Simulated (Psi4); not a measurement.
# CIF2 (SMILES F[C](F)I): a chain of runs, part 2 of 2

Psi4 1.11. The steps go on from the part before.

### 4 The singlet cation: a structure relaxation at SVWN-RPA/def2-SVP (density fitting, core potential) (run 3)

Contents of cf2i.inp:

```
memory 1.6 GB

molecule {
  1 1
  F      1.209732     0.079254     0.648033
  C     -0.045443    -0.110726     0.349376
  F     -0.249090    -1.355216     0.016921
  I     -0.851567     1.311733    -1.020402
  symmetry c1
}

set basis def2-SVP

e, wfn = opt("svwn", return_wfn=True)
print_variables()
```

Launch:

```console
$ psi4 -n 1 cf2i.inp cf2i.out
```

cf2i.out:

```text
Psi4 1.11 release

gradient() will perform analytic gradient computation.

   => Loading Basis Set <=

    Name: DEF2-SVP
    Role: ORBITAL
    Keyword: BASIS

    !!!  WARNING: ECP capability is in beta. Please check occupations closely.  !!!

         ---------------------------------------------------------
                                   SCF
                              RKS Reference
                        1 Threads,   1525 MiB Core
         ---------------------------------------------------------

  ==> Geometry <==

    Molecular point group: c1
    Full point group: C1

    Geometry (in Angstrom), charge = 1, multiplicity = 1:

       Center              X                  Y                   Z               Mass
    ------------   -----------------  -----------------  -----------------  -----------------
         F            1.720538441411    -0.717206220954     1.284930606898    18.998403162730
         C            0.465363441411    -0.907186220954     0.986273606898    12.000000000000
         F            0.261716441411    -2.151676220954     0.653818606898    18.998403162730
         I           -0.340760558589     0.515272779046    -0.383504393102   126.904471900000

  Running in c1 symmetry.

  Rotational constants: A =      0.37316  B =      0.06953  C =      0.05928 [cm^-1]
  Rotational constants: A =  11187.07471  B =   2084.42011  C =   1777.17532 [MHz]
  Nuclear repulsion =  182.488000691167599

  Charge       = 1
  Multiplicity = 1
  Electrons    = 48
  Nalpha       = 24
  Nbeta        = 24

  ==> Algorithm <==

  SCF Algorithm Type is DF.
  DIIS enabled.
  MOM disabled.
  Fractional occupation disabled.
  Guess Type is SAD.
  Energy threshold   = 1.00e-08
  Density threshold  = 1.00e-08
  Integral threshold = 1.00e-12

  ==> Primary Basis <==

  Basis Set: DEF2-SVP
    Blend: DEF2-SVP
    Number of shells: 28
    Number of basis functions: 68
    Number of Cartesian functions: 73
    Spherical Harmonics?: true
    Max angular momentum: 2

  Core potential: DEF2-SVP
    Number of shells: 4
    Number of ECP primitives: 29
    Number of ECP core electrons: 28
    Max angular momentum: 3

  ==> DFT Potential <==

   => LibXC <=

    Version 7.1.2

   => Composite Functional: SVWN <=

    Slater exchange
    Vosko, Wilk & Nusair (VWN5_RPA)

    Deriv               =              1
    GGA                 =          FALSE
    Meta                =          FALSE

    Exchange Hybrid     =          FALSE
    MP2 Hybrid          =          FALSE

   => Exchange Functionals <=

    1.0000         XC_LDA_X

   => Correlation Functionals <=

    1.0000   XC_LDA_C_VWN_RPA

   => LibXC Density Thresholds  <==

    XC_LDA_C_VWN_RPA:  1.00E-15
    XC_LDA_X:  1.00E-15

   => Molecular Quadrature <=

    Radial Scheme          =       TREUTLER
    Pruning Scheme         =           NONE
    Nuclear Scheme         =       TREUTLER

    Blocking Scheme        =         OCTREE
    BS radius alpha        =              1
    Pruning alpha          =              1
    Radial Points          =             75
    Spherical Points       =            302
    Total Points           =          85078
    Total Blocks           =            700
    Max Points             =            256
    Max Functions          =             67
    Weights Tolerance      =       1.00E-15

   => Loading Basis Set <=

    Name: (DEF2-SVP AUX)
    Role: JKFIT
    Keyword: DF_BASIS_SCF

  ==> Integral Setup <==

  DFHelper Memory: AOs need 0.018 GiB; user supplied 1.083 GiB.
  SCF_SUBTYPE=INCORE selected. In-core MEM_DF algorithm will be used.
  Using in-core AOs.

  ==> MemDFJK: Density-Fitted J/K Matrices <==

    J tasked:                   Yes
    K tasked:                    No
    wK tasked:                   No
    Memory [MiB]:              1109
    Algorithm:                 Core
    Schwarz Cutoff:           1E-12
    Mask sparsity (%):       0.4758
    Fitting Condition:        1E-10

   => Auxiliary Basis Set <=

  Basis Set: (DEF2-SVP AUX)
    Blend: DEF2-UNIVERSAL-JKFIT
    Number of shells: 121
    Number of basis functions: 447
    Number of Cartesian functions: 584
    Spherical Harmonics?: true
    Max angular momentum: 5

  Cached 100.0% of DFT collocation blocks in 0.034 [GiB].

  Minimum eigenvalue in the overlap matrix is 1.6172972223E-02.
  Reciprocal condition number of the overlap matrix is 4.4021982176E-03.
    Using symmetric orthogonalization.

  ==> Pre-Iterations <==

  SCF Guess: Superposition of Atomic Densities via on-the-fly atomic UHF (no occupation information).

   -------------------------
    Irrep   Nso     Nmo
   -------------------------
     A         68      68
   -------------------------
    Total      68      68
   -------------------------

  ==> Iterations <==

                           Total Energy        Delta E     RMS |[F,P]|

[... 3 lines left out ...]
   @DF-RKS iter   3:  -533.72076137136401   -2.46833e+00   6.28252e-03 ADIIS/DIIS
[... 4 lines left out ...]
   @DF-RKS iter   8:  -533.85525530117195   -1.09191e-04   3.19111e-05 DIIS
[... 4 lines left out ...]
   @DF-RKS iter  13:  -533.85525898370224   -1.90994e-11   9.73801e-09 DIIS
[... 37 lines left out ...]
    One-Electron Energy =               -1196.6492090592364548
[... 4 lines left out ...]
    Total Energy =                       -533.8552589837022424
[... 141 lines left out ...]
	                                 ==> Convergence Check <==
[... 94 lines left out ...]
    !!!  WARNING: ECP capability is in beta. Please check occupations closely.  !!!
[... 38 lines left out ...]
   @DF-RKS iter   3:  -533.88053935418134   -1.38796e-01   5.17898e-04 ADIIS/DIIS
[... 4 lines left out ...]
   @DF-RKS iter   8:  -533.88118113271753   -9.99307e-10   2.39649e-07 DIIS
[... 10 lines left out ...]
    Final Occupation by Irrep:
[... 12 lines left out ...]
    DFT Exchange-Correlation Energy =     -47.0797888687904802
[... 18 lines left out ...]
 Dipole Y            :         33.6280393          -33.9520084           -0.3239691
[... 95 lines left out ...]
	   Step    Total Energy     Delta E     Max Force     RMS Force      Max Disp      RMS Disp
[... 91 lines left out ...]
   @DF-RKS iter   1:  -533.89429569591584    2.14280e-02   5.04453e-04 ADIIS/DIIS
[... 4 lines left out ...]
   @DF-RKS iter   6:  -533.89492897643208   -1.60381e-06   2.74640e-06 DIIS
[... 4 lines left out ...]
  Energy and wave function converged.
[... 18 lines left out ...]
    Two-Electron Energy =                 533.8616250490322273
[... 18 lines left out ...]
 Dipole X            :        -22.6521946           22.8624548            0.2102602
[... 91 lines left out ...]
	Measures of convergence in internal coordinates in au.
[... 95 lines left out ...]
   @DF-RKS iter   0:  -533.86468896536792   -5.33865e+02   2.33335e-03
[... 4 lines left out ...]
   @DF-RKS iter   5:  -533.89676792507032   -1.49451e-06   1.82732e-05 DIIS
[... 4 lines left out ...]
   @DF-RKS iter  10:  -533.89676842542565   -1.13687e-13   2.27409e-09 DIIS
[... 18 lines left out ...]
    One-Electron Energy =               -1208.2476963720873755
[... 4 lines left out ...]
    Total Energy =                       -533.8967684254256483
[... 104 lines left out ...]
	                                 ==> Convergence Check <==
[... 95 lines left out ...]
                           Total Energy        Delta E     RMS |[F,P]|
[... 5 lines left out ...]
   @DF-RKS iter   4:  -533.89680137900405   -2.60175e-06   2.70312e-05 DIIS
[... 4 lines left out ...]
   @DF-RKS iter   9:  -533.89680349068931   -4.54747e-13   2.15945e-09 DIIS
[... 18 lines left out ...]
    One-Electron Energy =               -1209.5164307384739004
[... 4 lines left out ...]
    Total Energy =                       -533.8968034906893081
[... 104 lines left out ...]
	                                 ==> Convergence Check <==
[... 95 lines left out ...]
                           Total Energy        Delta E     RMS |[F,P]|
[... 5 lines left out ...]
   @DF-RKS iter   4:  -533.89681618925954   -8.91335e-07   1.05354e-05 DIIS
[... 4 lines left out ...]
  Energy and wave function converged.
[... 18 lines left out ...]
    Two-Electron Energy =                 533.3081536003276142
[... 18 lines left out ...]
 Dipole X            :        -22.8254383           23.0492893            0.2238509
[... 91 lines left out ...]
	Measures of convergence in internal coordinates in au.
[... 95 lines left out ...]
   @DF-RKS iter   0:  -533.89727264262615   -5.33897e+02   4.69311e-05
[... 4 lines left out ...]
   @DF-RKS iter   5:  -533.89681792780971   -2.23937e-08   3.25668e-07 DIIS
[... 34 lines left out ...]
  @DF-RKS Final Energy:  -533.89681792801446
[... 7 lines left out ...]
    Empirical Dispersion Energy =           0.0000000000000000
[... 18 lines left out ...]
 Dipole Z            :        -23.9328157           24.1670533            0.2342376
[... 2 lines left out ...]
 ------------------------------------------------------------------------------------

	total time  =          1 seconds =       0.02 minutes

         ------------------------------------------------------------
                                   SCF GRAD
         ------------------------------------------------------------

  ==> Geometry <==

    Molecular point group: c1
    Full point group: C1

    Geometry (in Angstrom), charge = 1, multiplicity = 1:

       Center              X                  Y                   Z               Mass
    ------------   -----------------  -----------------  -----------------  -----------------
         F            1.665082828135    -0.689374093072     1.303130964335    18.998403162730
         C            0.619040067569    -0.915344926101     0.649592144461    12.000000000000
         F            0.225029507771    -2.105388554211     0.680138594222    18.998403162730
         I           -0.341497792334     0.504948057945    -0.358333002033   126.904471900000

  Nuclear repulsion =  188.858573498511333

   => Molecular Quadrature <=

    Radial Scheme          =       TREUTLER
    Pruning Scheme         =           NONE
    Nuclear Scheme         =       TREUTLER

    Blocking Scheme        =         OCTREE
    BS radius alpha        =              1
    Pruning alpha          =              1
    Radial Points          =             75
    Spherical Points       =            302
    Total Points           =          84976
    Total Blocks           =            702
    Max Points             =            256
    Max Functions          =             67
    Weights Tolerance      =       1.00E-15

  -Total Gradient:
     Atom            X                  Y                   Z
    ------   -----------------  -----------------  -----------------
       1        0.000007672645     0.000060444491    -0.000013425820
       2       -0.000061035371     0.000085802094    -0.000053995933
       3       -0.000049236451     0.000004496958    -0.000038048551
       4        0.000061794231    -0.000090255277     0.000062306146

	total time  =          0 seconds =       0.00 minutes

    			-----------------------------------------

    			 OPTKING 3.0: for geometry optimizations

    			        with contributions from

    			-----------------------------------------

	                            ===> Fragment 1 <==

	 Z (Atomic Numbers)          Masses                          Geom
	       9.000000            18.998403          3.14655052 -1.30272823  2.46256063
	       6.000000            12.000000          1.16981619 -1.72975122  1.22755125
	       9.000000            18.998403          0.42524414 -3.97860776  1.28527567
	      53.000000            126.904472        -0.64533730  0.95421354 -0.67715124

	 - Coordinate -           - BOHR/RAD -       - ANG/DEG -
	 R(1,2)           =         2.369615           1.253946
	 R(2,3)           =         2.369615           1.253946
	 R(2,4)           =         3.758502           1.988914
[... 5 lines of this table left out ...]
	 O(4,2,1,3)       =         0.000061           0.003499

	        --- Internal Coordinate Step in ANG or DEG, aJ/ANG or AJ/DEG ---
	-------------------------------------------------------------------------------
	           Coordinate      Previous         Force          Change          New
	           ----------      --------        ------          ------        ------
	               R(1,2)       1.25395       -0.00018       -0.00002       1.25392
	               R(2,3)       1.25395       -0.00018       -0.00002       1.25392
	               R(2,4)       1.98891        0.00121        0.00033       1.98924
[... 5 lines of this table left out ...]
	           O(4,2,1,3)       0.00350       -0.00000       -0.00273       0.00077
	-------------------------------------------------------------------------------

	                                 ==> Convergence Check <==

	Measures of convergence in internal coordinates in au.

	Criteria marked as inactive (o), active & met (*), and active & unmet ( ).

	----------------------------------------------------------------------------------------------
	   Step    Total Energy     Delta E     Max Force     RMS Force      Max Disp      RMS Disp
	----------------------------------------------------------------------------------------------
	  Convergence Criteria     1.00e-06 *    3.00e-04 *             o    1.20e-03 *             o
	----------------------------------------------------------------------------------------------
	     7    -533.89681793   -1.44e-06      1.47e-04 *    5.74e-05 o    6.20e-04 *    2.22e-04 o  ~
	----------------------------------------------------------------------------------------------

Next Geometry in Ang
	Fragment 1 (Ang)

	    F   1.6650835230  -0.6895137345   1.3031746444
	    C   0.6190701393  -0.9153784823   0.6495989192
	    F   0.2251395013  -2.1054207274   0.6802295603
	    I  -0.3416385525   0.5051534288  -0.3584744229

    Final optimized geometry and variables:
    Molecular point group: c1
    Full point group: C1

    Geometry (in Angstrom), charge = 1, multiplicity = 1:

    F            1.665082828135    -0.689374093072     1.303130964335
    C            0.619040067569    -0.915344926101     0.649592144461
    F            0.225029507771    -2.105388554211     0.680138594222
    I           -0.341497792334     0.504948057945    -0.358333002033

  Variable Map:
  ----------------------------------------------------------------------------
  "CURRENT ENERGY"              =>    -533.896817928014
  "CURRENT REFERENCE ENERGY"    =>    -533.896817928014
  "DD SOLVATION ENERGY"         =>       0.000000000000
  "DFT FUNCTIONAL TOTAL ENERGY" =>    -533.896817928014
  "DFT TOTAL ENERGY"            =>    -533.896817928014
  "DFT VV10 ENERGY"             =>       0.000000000000
  "DFT XC ENERGY"               =>     -47.114378879507
  "GRID ELECTRONS ALPHA"        =>      23.999990319151
  "GRID ELECTRONS BETA"         =>      23.999990319151
  "GRID ELECTRONS TOTAL"        =>      47.999980638302
  "NUCLEAR REPULSION ENERGY"    =>     188.858573498511
  "ONE-ELECTRON ENERGY"         =>   -1209.010426593550
  "OPTIMIZATION ITERATIONS"     =>       7.000000000000
  "PCM POLARIZATION ENERGY"     =>       0.000000000000
  "PE ENERGY"                   =>       0.000000000000
  "SCF ITERATION ENERGY"        =>    -533.896817928014
  "SCF ITERATIONS"              =>       7.000000000000
  "SCF TOTAL ENERGY"            =>    -533.896817928014
  "TWO-ELECTRON ENERGY"         =>     533.369414046531
  "XC GRID RADIAL POINTS"       =>      75.000000000000
  "XC GRID SPHERICAL POINTS"    =>     302.000000000000
  "XC GRID TOTAL POINTS"        =>   84976.000000000000

  Array Variable Map:
  ----------------------------------------------------------------------------
  "CURRENT DIPOLE"              =>       0.223218156265 ... 0.234237577887 1 by 3
  "CURRENT GRADIENT"            =>       0.000007672645 ... 0.000062306146 4 by 3
  "DFT TOTAL GRADIENT"          =>       0.000007672645 ... 0.000062306146 4 by 3
  "SCF DIPOLE"                  =>       0.223218156265 ... 0.234237577887 1 by 3
  "SCF TOTAL ENERGIES"          =>    -533.897272642626 ... -533.896817928014 1 by 8
  "SCF TOTAL GRADIENT"          =>       0.000007672645 ... 0.000062306146 4 by 3

    Psi4 run time: 0:00:12.60

[set-up sections that repeat, and orbital energies of the middle runs, are left out above]
```

The script printed:

```text
Optimizer: Optimization complete!
```

Wall time 14 s (1 thread of Intel Xeon 6975P-C (Granite Rapids), shared host); peak memory 0.3 GiB.

The path in brief:

| step | energy from the first frame kept (eV) | largest force (eV/Å) |
| --- | --- | --- |
| 0 | 0.0000 | 5.5353 |
| 1 | -0.7054 | 3.3067 |
| 2 | -1.0795 | 1.0613 |
| 3 | -1.1295 | 0.1659 |
| 4 | -1.1305 | 0.1112 |
| 5 | -1.1308 | 0.0278 |
| 6 | -1.1309 | 0.0065 |

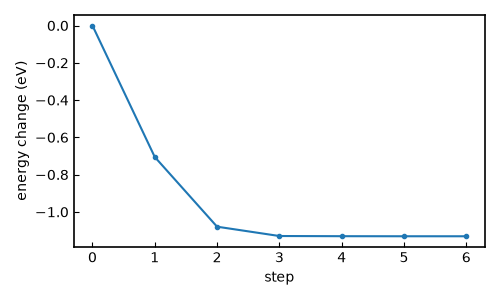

Energy along the run.

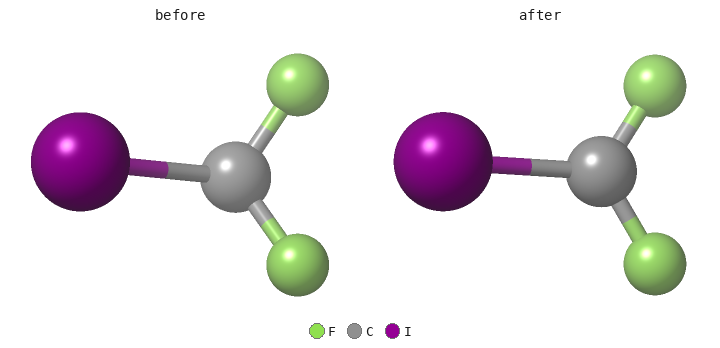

Before and after, at one scale.

After the run. Bond lengths: F1–C2 1.254 Å, C2–F3 1.254 Å, C2–I4 1.989 Å. Angles: F1–C2–F3 114.9°, F1–C2–I4 122.6°, F3–C2–I4 122.6°.

### 5 The energy at USVWN-RPA/def2-SVP (density fitting, core potential) (run 4)

Contents of job.inp:

```
memory 1600 MB

molecule molecule1 {
  0 2
  F      1.154276     0.107086     0.666233
  C      0.108234    -0.118885     0.012695
  F     -0.285777    -1.308928     0.043241
  I     -0.852304     1.301408    -0.995231
  units angstrom
  symmetry c1
}

set reference uks

energy("svwn/def2-SVP")
```

Launch:

```console
$ psi4 -n 1 job.inp job.out
```

job.out, shortened:

```text
[...]
    !!!  WARNING: ECP capability is in beta. Please check occupations closely.  !!!
[...]
  Running in c1 symmetry.
[...]
  Nuclear repulsion =  188.858610356486054
[...]
  Multiplicity = 2
[...]
  Nalpha       = 25
  Nbeta        = 24
[...]
    Number of basis functions: 68
[...]
   @DF-UKS iter   1:  -533.85990084236460   -2.11208e+00   8.88683e-03 ADIIS/DIIS
[...]
   @DF-UKS iter  10:  -534.17450313501911   -5.51081e-08   8.35545e-07 DIIS
[...]
   @S^2 Observed:                7.521123240E-01
[...]
    Orbital Energies [Eh]
    ---------------------
    Alpha Occupied:
       1A    -24.165110     2A    -24.164945     3A     -9.965275
       4A     -6.631849     5A     -4.707635     6A     -4.691153
       7A     -4.690894     8A     -1.856193     9A     -1.850247
      10A     -1.850241    11A     -1.836531    12A     -1.836528
      13A     -1.226658    14A     -1.159468    15A     -0.732922
      16A     -0.624250    17A     -0.568707    18A     -0.524332
      19A     -0.519852    20A     -0.430733    21A     -0.412830
      22A     -0.388374    23A     -0.292676    24A     -0.280527
      25A     -0.137827
    Alpha Virtual:
[...]
  @DF-UKS Final Energy:  -534.17450313501911
   => Energetics <=
    Nuclear Repulsion Energy =            188.8586103564860537
    One-Electron Energy =               -1222.5014385871722880
    Two-Electron Energy =                 547.0159399662392161
    DFT Exchange-Correlation Energy =     -47.5476148705720618
    Empirical Dispersion Energy =           0.0000000000000000
    VV10 Nonlocal Energy =                  0.0000000000000000
    Total Energy =                       -534.1745031350191084
[...]
 Multipole Moments:
 ------------------------------------------------------------------------------------
     Multipole            Electronic (a.u.)      Nuclear  (a.u.)        Total (a.u.)
 ------------------------------------------------------------------------------------
 L = 1.  Multiply by 2.5417464519 to convert [e a0] to [Debye]
 Dipole X            :        -23.1700146           23.0316108           -0.1384038
 Dipole Y            :         34.2598020          -34.0551875            0.2046145
 Dipole Z            :        -24.3123327           24.1670607           -0.1452720
 Magnitude           :                                                    0.2865775
[...]
```

It took 2.7 s on 1 thread of Intel Xeon 6975P-C (Granite Rapids), shared host; peak memory 0.25 GiB.

### 6 What came out

The summary covers parts 1 to 2.

| quantity | value |
| --- | --- |
| run 1, USVWN-RPA/def2-SVP: total energy at the end | -534.19941 Eh |
| run 1, USVWN-RPA/def2-SVP: dipole moment | 0.25 D |
| run 1, USVWN-RPA/def2-SVP: HOMO energy (highest over α and β) | -5.73 eV |
| run 1, USVWN-RPA/def2-SVP: LUMO energy (lowest over α and β) | -4.45 eV |
| run 1, USVWN-RPA/def2-SVP: ⟨S²⟩ | 0.751 |
| singlet cation, run 2: total energy | -533.85526 Eh |
| singlet cation, run 2: HOMO energy | -14.11 eV |
| singlet cation, run 2: LUMO energy | -12.93 eV |
| singlet cation, run 2: HOMO–LUMO gap | 1.18 eV |
| singlet cation, run 3: total energy at the end | -533.89682 Eh |
| singlet cation, run 3: HOMO energy | -14.19 eV |
| singlet cation, run 3: LUMO energy | -11.29 eV |
| singlet cation, run 3: HOMO–LUMO gap | 2.90 eV |
| run 4, USVWN-RPA/def2-SVP: total energy | -534.17450 Eh |
| run 4, USVWN-RPA/def2-SVP: dipole moment | 0.73 D |
| run 4, USVWN-RPA/def2-SVP: HOMO energy (highest over α and β) | -3.75 eV |
| run 4, USVWN-RPA/def2-SVP: LUMO energy (lowest over α and β) | -2.54 eV |
| run 4, USVWN-RPA/def2-SVP: ⟨S²⟩ | 0.752 |
| adiabatic ionisation energy (to the singlet cation, no zero-point term) | 8.234 eV |

In words: The adiabatic ionisation energy (to the singlet cation, no zero-point term) is 8.23 eV (794 kJ/mol). The optimisation (run 1, USVWN-RPA/def2-SVP) took 4 steps and changed the energy by -0.005 eV. The optimisation (singlet cation, run 3) took 7 steps and changed the energy by -1.131 eV.
